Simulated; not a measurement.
# Cu(111) with 4 layers of random Cu-Au, 2x2: scattering by chemical disorder, part 2 of 2

Wanted: resistance against the alloy's length, first Cu(111) with 4 layers of random Cu-Au, 2x2.

unnamed code; plane-wave DFT, PBE, PAW files; ballistic transport by layer matching (Landauer), zero bias; PAW set soft_1.

So far. Step 2 (With 4 alloy layers): Over the solved energies the transmission per spin lies between 2.85 and 2.85, out of 3.21 channels of the lead on average (up to 3.21).

## 3. With 8 alloy layers

System of this step: Cu(111) with 8 layers of random Cu-Au, 2x2. The cell holds 56 atoms: 40 Cu and 16 Au. Cell: a = 5.112 Å, b = 5.112 Å, c = 29.257 Å, α = 87.5°, β = 92.5°, γ = 120.0°. It derives from Cu. Regions: lead, 24 atoms (24 Cu); scattering region, 32 atoms (16 Cu and 16 Au). The structure is stacked along c, and the current runs across the ab planes.

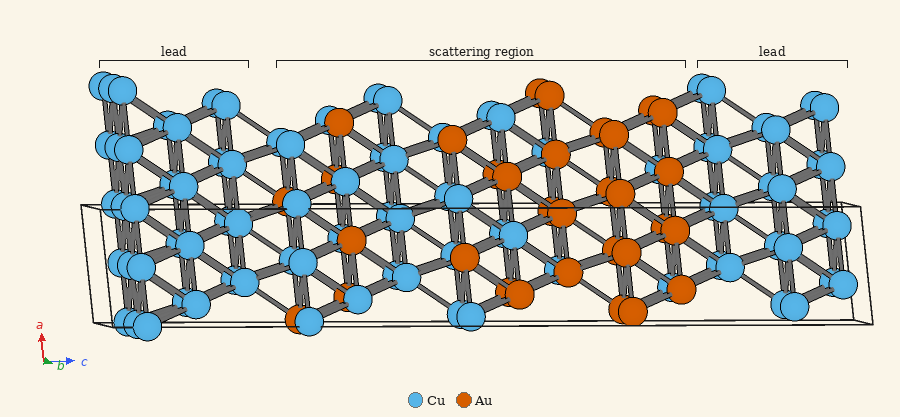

The cell of this step (copper blue, gold orange). 2×1×1 cells are drawn. Some periodic images of atoms are drawn too.

input.yaml reads:

```yaml
crystal:
  lattice:
    - [5.1123254594, 0.0, 0.0]
    - [-2.5561627297, 4.4274037203, 0.0]
    - [-1.2780813649, 0.73790062, 29.2193738075]
  atoms:
    - { symbol: Cu, position: [0.005952381, 0.994047619, 0.0357142857] }
    - { symbol: Cu, position: [0.005952381, 0.494047619, 0.0357142857] }
    - { symbol: Cu, position: [0.505952381, 0.994047619, 0.0357142857] }
    - { symbol: Cu, position: [0.505952381, 0.494047619, 0.0357142857] }
    - { symbol: Cu, position: [0.1845238095, 0.3154761905, 0.1071428571] }
    - { symbol: Cu, position: [0.1845238095, 0.8154761905, 0.1071428571] }
    - { symbol: Cu, position: [0.6845238095, 0.3154761905, 0.1071428571] }
    - { symbol: Cu, position: [0.6845238095, 0.8154761905, 0.1071428571] }
    - { symbol: Cu, position: [0.3630952381, 0.1369047619, 0.1785714286] }
    - { symbol: Cu, position: [0.3630952381, 0.6369047619, 0.1785714286] }
    - { symbol: Cu, position: [0.8630952381, 0.1369047619, 0.1785714286] }
    - { symbol: Cu, position: [0.8630952381, 0.6369047619, 0.1785714286] }
    - { symbol: Cu, position: [0.0416666667, 0.9583333333, 0.25] }
    - { symbol: Au, position: [0.0416666667, 0.4583333333, 0.25] }
    - { symbol: Cu, position: [0.5416666667, 0.9583333333, 0.25] }
    - { symbol: Cu, position: [0.5416666667, 0.4583333333, 0.25] }
    - { symbol: Au, position: [0.2202380952, 0.2797619048, 0.3214285714] }
    - { symbol: Cu, position: [0.2202380952, 0.7797619048, 0.3214285714] }
    - { symbol: Cu, position: [0.7202380952, 0.2797619048, 0.3214285714] }
    - { symbol: Au, position: [0.7202380952, 0.7797619048, 0.3214285714] }
    - { symbol: Cu, position: [0.3988095238, 0.1011904762, 0.3928571429] }
    - { symbol: Cu, position: [0.3988095238, 0.6011904762, 0.3928571429] }
    - { symbol: Cu, position: [0.8988095238, 0.1011904762, 0.3928571429] }
    - { symbol: Cu, position: [0.8988095238, 0.6011904762, 0.3928571429] }
    - { symbol: Cu, position: [0.0773809524, 0.9226190476, 0.4642857143] }
    - { symbol: Cu, position: [0.0773809524, 0.4226190476, 0.4642857143] }
    - { symbol: Au, position: [0.5773809524, 0.9226190476, 0.4642857143] }
    - { symbol: Cu, position: [0.5773809524, 0.4226190476, 0.4642857143] }
    - { symbol: Au, position: [0.255952381, 0.244047619, 0.5357142857] }
    - { symbol: Au, position: [0.255952381, 0.744047619, 0.5357142857] }
    - { symbol: Cu, position: [0.755952381, 0.244047619, 0.5357142857] }
    - { symbol: Cu, position: [0.755952381, 0.744047619, 0.5357142857] }
    - { symbol: Cu, position: [0.4345238095, 0.0654761905, 0.6071428571] }
    - { symbol: Au, position: [0.4345238095, 0.5654761905, 0.6071428571] }
    - { symbol: Au, position: [0.9345238095, 0.0654761905, 0.6071428571] }
    - { symbol: Au, position: [0.9345238095, 0.5654761905, 0.6071428571] }
    - { symbol: Au, position: [0.1130952381, 0.8869047619, 0.6785714286] }
    - { symbol: Au, position: [0.1130952381, 0.3869047619, 0.6785714286] }
    - { symbol: Au, position: [0.6130952381, 0.8869047619, 0.6785714286] }
    - { symbol: Au, position: [0.6130952381, 0.3869047619, 0.6785714286] }
    - { symbol: Cu, position: [0.2916666667, 0.2083333333, 0.75] }
    - { symbol: Au, position: [0.2916666667, 0.7083333333, 0.75] }
    - { symbol: Au, position: [0.7916666667, 0.2083333333, 0.75] }
    - { symbol: Au, position: [0.7916666667, 0.7083333333, 0.75] }
    - { symbol: Cu, position: [0.4702380952, 0.0297619048, 0.8214285714] }
    - { symbol: Cu, position: [0.4702380952, 0.5297619048, 0.8214285714] }
    - { symbol: Cu, position: [0.9702380952, 0.0297619048, 0.8214285714] }
    - { symbol: Cu, position: [0.9702380952, 0.5297619048, 0.8214285714] }
    - { symbol: Cu, position: [0.1488095238, 0.8511904762, 0.8928571429] }
    - { symbol: Cu, position: [0.1488095238, 0.3511904762, 0.8928571429] }
    - { symbol: Cu, position: [0.6488095238, 0.8511904762, 0.8928571429] }
    - { symbol: Cu, position: [0.6488095238, 0.3511904762, 0.8928571429] }
    - { symbol: Cu, position: [0.3273809524, 0.1726190476, 0.9642857143] }
    - { symbol: Cu, position: [0.3273809524, 0.6726190476, 0.9642857143] }
    - { symbol: Cu, position: [0.8273809524, 0.1726190476, 0.9642857143] }
    - { symbol: Cu, position: [0.8273809524, 0.6726190476, 0.9642857143] }
kpoints:
  mp_grid: { grid: [5, 5, 1] }
hamiltonian:
  xc: pbe
  pseudopotentials: { kind: paw, paw: { folder: soft_1 } }
scf:
  occupations: { method: fermi_dirac, width: 0.1 }
output:
  transmission:
    leads: [[0, 4]]
    kmesh: [10, 10]
    e_range: [-0.05, 0.05]
    de: 0.05
  write_potential: true
  write_density: true
  volumetric_format: npy
```

Command:

```sh
$ dft run input.yaml --threads 4 --pin off --max-ram 15360MiB --backend cpu --events-out ev --progress --plain --runs-dir out
```

Numbers of over 12 decimals in the logs are rounded to 6 here.

The program printed:

```text
[...]
Crystal: 56 atoms, lattice volume = 661.361 Å³
Basis set: ecut = 420 eV, 12983 PW (Γ)
Bands: 639, of which v1, the nominal top of the filled ones, is band 532 counted from 1 (531 counted from 0)
Symmetry: 1 space group operations
[...]
k-points: 13 of 25 (time reversal used)
[...]
SCF iter   1: F=—  HF=-475529.774301 eV  |F-HF|=—  |Δ(HF+E_count)|=         —  Δρ=2.34e-1  dr2=5.79e3  ethr=3.10e-3  ⟨swp⟩=4.1  Hψ=24654  notcnv=0  defer=238
[...]
SCF iter  20: F=-475404.139672 eV  HF=-475404.139672 eV  |F-HF|=6.68e-8  |Δ(HF+E_count)|=   8.38e-9  Δρ=1.33e-6  dr2=6.37e-8  ethr=9.40e-12  ⟨swp⟩=9.7  Hψ=33450  notcnv=0
SCF 1 converged in 20 iterations: F = -475404.139672 eV  dr2 = 6.37e-8
[...]
transmission: 231 of 2288 steps passed
transmission: 459 of 2288 steps passed
[...]
transmission: 2288 of 2288 steps passed
SCF converged after 20 iterations
Free energy (F): -475404.139672 eV
[...]
Internal energy: -475403.519440 eV  (E = F + TS)
E sigma→0 (E₀):  -475403.829556 eV
Entropy (-TS):   -0.620232 eV (-11.076 meV/atom)
Fermi energy:    21.127702 eV
[...]
--- Band table (eV; the first three rows and the last of 13) ---
  k-point 0: bands = [... 528 lower, 21.0639, 21.3340, 21.4222, 21.5704, 21.6013, 21.6041, 21.6471, 21.7117, ... 103 higher]
  k-point 1: bands = [... 528 lower, 20.6954, 20.8403, 20.8952, 20.9925, 21.0803, 21.1117, 21.2271, 21.3164, ... 103 higher]
  k-point 2: bands = [... 528 lower, 20.9071, 20.9882, 21.0389, 21.1036, 21.1461, 21.3071, 21.3290, 21.3909, ... 103 higher]
  k-point 12: bands = [... 528 lower, 20.2957, 20.4174, 20.6482, 21.1708, 21.3478, 21.5151, 21.6637, 21.7398, ... 103 higher]
--- Transmission ---
  basis      : 199 plane waves across, 44 finite elements along
  points     : 52, standing for a mesh of 10 x 10
[...]
channels       : 3.210000e0 a spin
[...]
junction   : crystal 0 to crystal 0, 0.70 to 27.83 Å
    transmission   : 2.757981e0 a spin
[...]
```

The job ended after 23 min (4 threads of Arm Neoverse V1, shared host; peak memory 8.4 GiB).

This step gave:

| Item | Value |
| --- | --- |
| free energy | -475404.1397 eV |
| energy at zero smearing | -475403.8296 eV |
| Fermi energy | 21.13 eV |
| transmission per spin nearest the Fermi level | 2.758 |
| step of the lead's potential | 17.7 meV |

Per spin. The transmission, zone mean stays at 2.76 for energy from -0.05 to 0.05 eV.

Over the solved energies the transmission per spin lies between 2.75 and 2.76, out of 3.21 channels of the lead on average (up to 3.21).

## 4. With 12 alloy layers

System of this step: Cu(111) with 12 layers of random Cu-Au, 2x2. The cell holds 72 atoms: 48 Cu and 24 Au. Its edges and angles: a = 5.112 Å, b = 5.112 Å, c = 37.568 Å, α = 90.0°, β = 90.0°, γ = 120.0°. It derives from Cu. Regions: lead, 24 atoms (24 Cu); scattering region, 48 atoms (24 Cu and 24 Au). The structure is stacked along c, and the current runs across the ab planes.

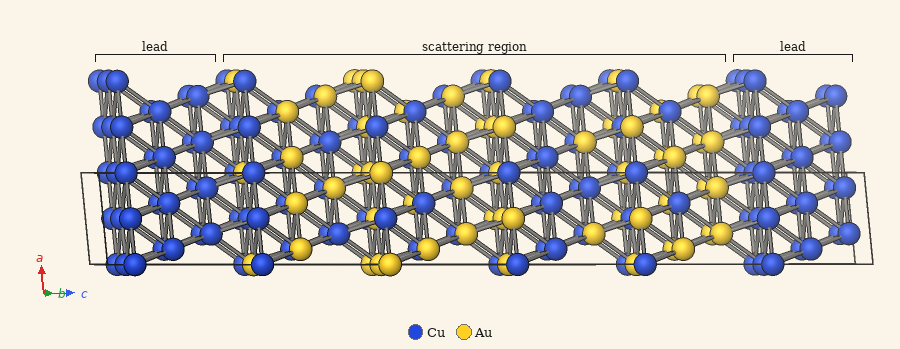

The cell of this step (copper blue, gold yellow). 2×1×1 cells are drawn. Some periodic images of atoms are drawn too.

input.yaml reads:

```yaml
crystal:
  lattice:
    - [5.1123254594, 0.0, 0.0]
    - [-2.5561627297, 4.4274037203, 0.0]
    - [0.0, 0.0, 37.567766324]
  atoms:
    - { symbol: Cu, position: [0.0, 0.0, 0.0277777778] }
    - { symbol: Cu, position: [0.0, 0.5, 0.0277777778] }
    - { symbol: Cu, position: [0.5, 0.0, 0.0277777778] }
    - { symbol: Cu, position: [0.5, 0.5, 0.0277777778] }
    - { symbol: Cu, position: [0.1666666667, 0.3333333333, 0.0833333333] }
    - { symbol: Cu, position: [0.1666666667, 0.8333333333, 0.0833333333] }
    - { symbol: Cu, position: [0.6666666667, 0.3333333333, 0.0833333333] }
    - { symbol: Cu, position: [0.6666666667, 0.8333333333, 0.0833333333] }
    - { symbol: Cu, position: [0.3333333333, 0.1666666667, 0.1388888889] }
    - { symbol: Cu, position: [0.3333333333, 0.6666666667, 0.1388888889] }
    - { symbol: Cu, position: [0.8333333333, 0.1666666667, 0.1388888889] }
    - { symbol: Cu, position: [0.8333333333, 0.6666666667, 0.1388888889] }
    - { symbol: Cu, position: [0.0, 0.0, 0.1944444444] }
    - { symbol: Au, position: [0.0, 0.5, 0.1944444444] }
    - { symbol: Cu, position: [0.5, 0.0, 0.1944444444] }
    - { symbol: Cu, position: [0.5, 0.5, 0.1944444444] }
    - { symbol: Cu, position: [0.1666666667, 0.3333333333, 0.25] }
    - { symbol: Au, position: [0.1666666667, 0.8333333333, 0.25] }
    - { symbol: Cu, position: [0.6666666667, 0.3333333333, 0.25] }
    - { symbol: Au, position: [0.6666666667, 0.8333333333, 0.25] }
    - { symbol: Cu, position: [0.3333333333, 0.1666666667, 0.3055555556] }
    - { symbol: Cu, position: [0.3333333333, 0.6666666667, 0.3055555556] }
    - { symbol: Cu, position: [0.8333333333, 0.1666666667, 0.3055555556] }
    - { symbol: Au, position: [0.8333333333, 0.6666666667, 0.3055555556] }
    - { symbol: Au, position: [0.0, 0.0, 0.3611111111] }
    - { symbol: Au, position: [0.0, 0.5, 0.3611111111] }
    - { symbol: Cu, position: [0.5, 0.0, 0.3611111111] }
    - { symbol: Au, position: [0.5, 0.5, 0.3611111111] }
    - { symbol: Cu, position: [0.1666666667, 0.3333333333, 0.4166666667] }
    - { symbol: Au, position: [0.1666666667, 0.8333333333, 0.4166666667] }
    - { symbol: Au, position: [0.6666666667, 0.3333333333, 0.4166666667] }
    - { symbol: Cu, position: [0.6666666667, 0.8333333333, 0.4166666667] }
    - { symbol: Cu, position: [0.3333333333, 0.1666666667, 0.4722222222] }
    - { symbol: Au, position: [0.3333333333, 0.6666666667, 0.4722222222] }
    - { symbol: Cu, position: [0.8333333333, 0.1666666667, 0.4722222222] }
    - { symbol: Au, position: [0.8333333333, 0.6666666667, 0.4722222222] }
    - { symbol: Cu, position: [0.0, 0.0, 0.5277777778] }
    - { symbol: Au, position: [0.0, 0.5, 0.5277777778] }
    - { symbol: Au, position: [0.5, 0.0, 0.5277777778] }
    - { symbol: Au, position: [0.5, 0.5, 0.5277777778] }
    - { symbol: Cu, position: [0.1666666667, 0.3333333333, 0.5833333333] }
    - { symbol: Cu, position: [0.1666666667, 0.8333333333, 0.5833333333] }
    - { symbol: Cu, position: [0.6666666667, 0.3333333333, 0.5833333333] }
    - { symbol: Cu, position: [0.6666666667, 0.8333333333, 0.5833333333] }
    - { symbol: Cu, position: [0.3333333333, 0.1666666667, 0.6388888889] }
    - { symbol: Au, position: [0.3333333333, 0.6666666667, 0.6388888889] }
    - { symbol: Cu, position: [0.8333333333, 0.1666666667, 0.6388888889] }
    - { symbol: Cu, position: [0.8333333333, 0.6666666667, 0.6388888889] }
    - { symbol: Cu, position: [0.0, 0.0, 0.6944444444] }
    - { symbol: Au, position: [0.0, 0.5, 0.6944444444] }
    - { symbol: Au, position: [0.5, 0.0, 0.6944444444] }
    - { symbol: Cu, position: [0.5, 0.5, 0.6944444444] }
    - { symbol: Au, position: [0.1666666667, 0.3333333333, 0.75] }
    - { symbol: Au, position: [0.1666666667, 0.8333333333, 0.75] }
    - { symbol: Au, position: [0.6666666667, 0.3333333333, 0.75] }
    - { symbol: Cu, position: [0.6666666667, 0.8333333333, 0.75] }
    - { symbol: Au, position: [0.3333333333, 0.1666666667, 0.8055555556] }
    - { symbol: Au, position: [0.3333333333, 0.6666666667, 0.8055555556] }
    - { symbol: Au, position: [0.8333333333, 0.1666666667, 0.8055555556] }
    - { symbol: Au, position: [0.8333333333, 0.6666666667, 0.8055555556] }
    - { symbol: Cu, position: [0.0, 0.0, 0.8611111111] }
    - { symbol: Cu, position: [0.0, 0.5, 0.8611111111] }
    - { symbol: Cu, position: [0.5, 0.0, 0.8611111111] }
    - { symbol: Cu, position: [0.5, 0.5, 0.8611111111] }
    - { symbol: Cu, position: [0.1666666667, 0.3333333333, 0.9166666667] }
    - { symbol: Cu, position: [0.1666666667, 0.8333333333, 0.9166666667] }
    - { symbol: Cu, position: [0.6666666667, 0.3333333333, 0.9166666667] }
    - { symbol: Cu, position: [0.6666666667, 0.8333333333, 0.9166666667] }
    - { symbol: Cu, position: [0.3333333333, 0.1666666667, 0.9722222222] }
    - { symbol: Cu, position: [0.3333333333, 0.6666666667, 0.9722222222] }
    - { symbol: Cu, position: [0.8333333333, 0.1666666667, 0.9722222222] }
    - { symbol: Cu, position: [0.8333333333, 0.6666666667, 0.9722222222] }
kpoints:
  mp_grid: { grid: [5, 5, 1] }
hamiltonian:
  xc: pbe
  pseudopotentials: { kind: paw, paw: { folder: soft_1 } }
scf:
  occupations: { method: fermi_dirac, width: 0.1 }
output:
  transmission:
    leads: [[0, 4]]
    kmesh: [10, 10]
    e_range: [-0.05, 0.05]
    de: 0.05
  write_potential: true
  write_density: true
  volumetric_format: npy
```

The program printed:

```text
[...]
Crystal: 72 atoms, lattice volume = 850.321 Å³
Basis set: ecut = 420 eV, 16727 PW (Γ)
Bands: 821, of which v1, the nominal top of the filled ones, is band 684 counted from 1 (683 counted from 0)
Symmetry: 1 space group operations
[...]
k-points: 13 of 25 (time reversal used)
[...]
SCF iter   1: F=—  HF=-633776.759771 eV  |F-HF|=—  |Δ(HF+E_count)|=         —  Δρ=2.38e-1  dr2=5.80e3  ethr=3.10e-3  ⟨swp⟩=4.1  Hψ=31845  notcnv=0  defer=295
[...]
SCF iter  21: F=-633606.184917 eV  HF=-633606.184917 eV  |F-HF|=2.36e-8  |Δ(HF+E_count)|=   4.89e-9  Δρ=5.75e-7  dr2=2.46e-8  ethr=7.31e-12  ⟨swp⟩=2.0  Hψ=19595  notcnv=0
SCF 1 converged in 21 iterations: F = -633606.184917 eV  dr2 = 2.46e-8
[...]
transmission: 298 of 2964 steps passed
transmission: 596 of 2964 steps passed
[...]
transmission: 2964 of 2964 steps passed
SCF converged after 21 iterations
Free energy (F): -633606.184917 eV
[...]
Internal energy: -633605.414182 eV  (E = F + TS)
E sigma→0 (E₀):  -633605.799549 eV
Entropy (-TS):   -0.770734 eV (-10.705 meV/atom)
Fermi energy:    21.905554 eV
[...]
--- Band table (eV; the first three rows and the last of 13) ---
  k-point 0: bands = [... 680 lower, 21.9160, 22.2445, 22.3424, 22.3555, 22.3666, 22.3891, 22.4072, 22.5099, ... 133 higher]
  k-point 1: bands = [... 680 lower, 21.5327, 21.7242, 21.7747, 21.8551, 21.9079, 21.9494, 21.9637, 21.9926, ... 133 higher]
  k-point 2: bands = [... 680 lower, 21.7622, 21.7835, 21.8293, 21.9100, 21.9979, 22.0183, 22.0791, 22.1589, ... 133 higher]
  k-point 12: bands = [... 680 lower, 21.1995, 21.4890, 21.5644, 21.9375, 21.9482, 22.2840, 22.3075, 22.5327, ... 133 higher]
--- Transmission ---
  basis      : 199 plane waves across, 57 finite elements along
  points     : 52, standing for a mesh of 10 x 10
[...]
channels       : 3.210000e0 a spin
[...]
junction   : crystal 0 to crystal 0, 0.70 to 36.18 Å
    transmission   : 2.603497e0 a spin
[...]
```

Run time: 41 min. Hardware: 4 threads; peak memory 8.8 GiB; 2.6 h of CPU time.

Numbers from this step:

- free energy: -633606.1849 eV
- energy at zero smearing: -633605.7995 eV
- Fermi energy: 21.91 eV
- transmission per spin nearest the Fermi level: 2.603
- step of the lead's potential: 11.1 meV

Per spin. Transmission, zone mean against energy, zero at the Fermi level:

| energy (eV) | transmission, zone mean |
| --- | --- |
| -0.0500 | 2.59 |
| 0.0000 | 2.60 |
| 0.0500 | 2.61 |

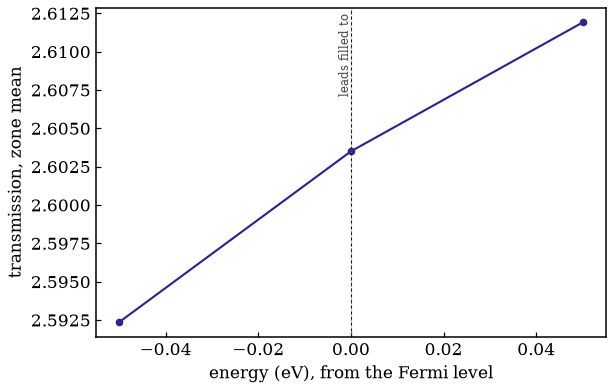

Transmission, zone mean, plotted against energy.

Over the solved energies the transmission per spin lies between 2.59 and 2.61, out of 3.21 channels of the lead on average (up to 3.21).

## 5. Resistance against length

This step: plane-wave DFT, PBE, PAW files; ballistic transport by layer matching (Landauer), zero bias; residual resistivity from the slope of the area resistance, atoms on the host's lattice; PAW set soft_1.

Numbers from this step:

- resistivity: 5.848 µΩ cm
- intercept: 0.06131 fΩ m²
- scatter about the fit: 0.006540 fΩ m²

Resistance, by row:

| run | length (Å) | T | channels N | RA (fΩ m²) |
| --- | --- | --- | --- | --- |
| n4 | 8.348 | 2.851 | 3.21 | 0.1148 |
| n8 | 16.7 | 2.757 | 3.21 | 0.1497 |
| n12 | 25.05 | 2.603 | 3.21 | 0.2124 |

The area resistance by length of the alloy:

| length of the alloy (Å) | area resistance (fΩ m²) |
| --- | --- |
| 8.35 | 0.115 |
| 16.70 | 0.150 |
| 25.05 | 0.212 |

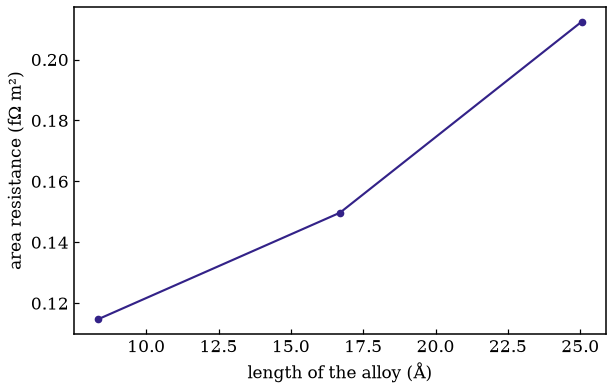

Area resistance against length of the alloy.

The area resistance goes from 0.11 to 0.21 fΩ m² between 8.3 and 25.0 Å, a slope of 5.8 µΩ cm.

By hand from the end points: (0.2124 − 0.1148) fΩ m² / (25.05 − 8.35) Å = 5.8 µΩ cm, since 1 fΩ m² per Å is 1000 µΩ cm.

## 6. What came out

```yaml
resistivity_from_the_slope: 5.85 µΩ cm
area_resistance_over_8p35_a: 0.115 fΩ m²
area_resistance_over_16p7_a: 0.150 fΩ m²
area_resistance_over_25p0_a: 0.212 fΩ m²
```

**Reading.** The slope gives 5.8 µΩ cm. The points scatter by 0.0065 fΩ m² about the line, with one random draw a length in a 2x2 cell, so the slope is a rough value. Read with a model of isotropic scattering on a spherical Fermi surface and the lead's 1.1×10¹⁵ S/m², this slope means a mean free path near 135 Å (a rough figure, since the alloy's own channel count differs); over these lengths the model's slope is 1.16 times its bulk resistivity, which would be 5.1 µΩ cm. The atoms sit on the host's lattice, so scattering by size misfit is left out. Spin-orbit coupling is left out, which matters for Au.

[Logs are printed without paths, hosts, clocks, repeated set-up lines and the standing remarks that a program may print on its own settings, such as how far it seeks lower states.]

[Hosts, paths, dates, database ids (printed as entryN), source tags and the programs' standing remarks are cut or masked in the printed files.]
